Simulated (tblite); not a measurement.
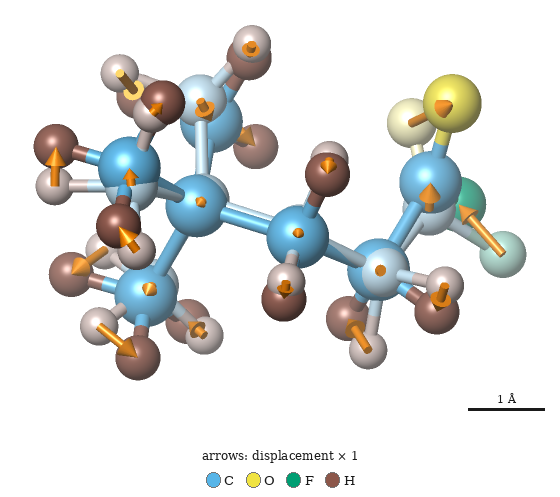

A relaxation of C7H13FO. The starting structure is drawn faded, the final one solid; orange arrows show the displacements, at their true length. The two geometries are superimposed by the best rigid fit.

The picture is a ball-and-stick view, seen at a tilt.

The calculation used GFN2-xTB geometry optimisation, gas phase (tblite). 

Q: Describe the change and its energy.

A: After 122 geometry steps the energy has fallen by 26.9 kcal/mol. The O atom moves most after the best rigid fit: 1.19 Å. Largest moves by element: O 1.19 Å, F 0.92 Å, H 0.88 Å, C 0.46 Å. Some distances before and after: C–C 1.462 → 1.531 Å, C–C 1.478 → 1.540 Å, C–H 1.155 → 1.095 Å, C–H 1.137 → 1.091 Å. Bond angles that change, for instance: C–C–C 120.3° → 112.3°, H–C–H 100.4° → 107.5°, C–C–C 102.1° → 108.8°. Among other motions, groups turn about C–C by about 40°, C–C by about 25°, C–C by about 20°. Cost: 1 s on 1 thread of Arm Neoverse V1, with other jobs on the host.
